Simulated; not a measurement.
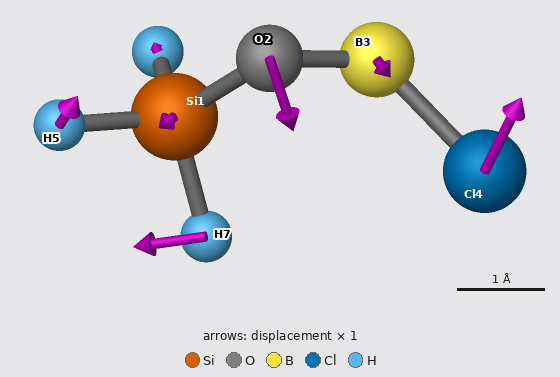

This is a relaxation of BSiH$_{3}$OCl (multiplicity 2) (coarse preliminary run). The starting structure is drawn; purple arrows show the displacements, at their true length. The two geometries are superimposed by the best rigid fit.

A ball-and-stick model, seen at a tilt.

The start comes from a force field.

Computed with UKS PBE-D4/def2-SVP. Settings: force threshold 0.03 eV/Å; at most 200 steps.

Question: What happened in the run?

Answer: The largest move after the best rigid fit is that of the Cl atom, 1.16 Å. By element the largest moves are Cl 1.16 Å, O 1.02 Å, H 0.90 Å, B 0.28 Å, Si 0.27 Å. Among the contacts that change: B–Si 2.460 → 2.784 Å, B–O 1.452 → 1.338 Å, O–Si 1.657 → 1.709 Å, B–Cl 1.811 → 1.763 Å. Bond angles that change, for instance: Si–O–B 104.4° → 131.6°, H–Si–H 105.6° → 110.6°, O–Si–H 111.8° → 107.1°. Among other motions, groups turn about B–O by about 85°, O–Si by about 55°. Over 11 accepted moves (13 points after the start) the energy falls by 66.4 kJ/mol. Largest force component: 2.7 eV/Å at the start, 0.012 eV/Å at the end. The line search rejected the trial steps at points 9, 12 of the run, counted from 0. The forces were under the threshold at step 11 (counted from 0), but the run went on from there. The run took of the order of 50 core-seconds on a shared host.
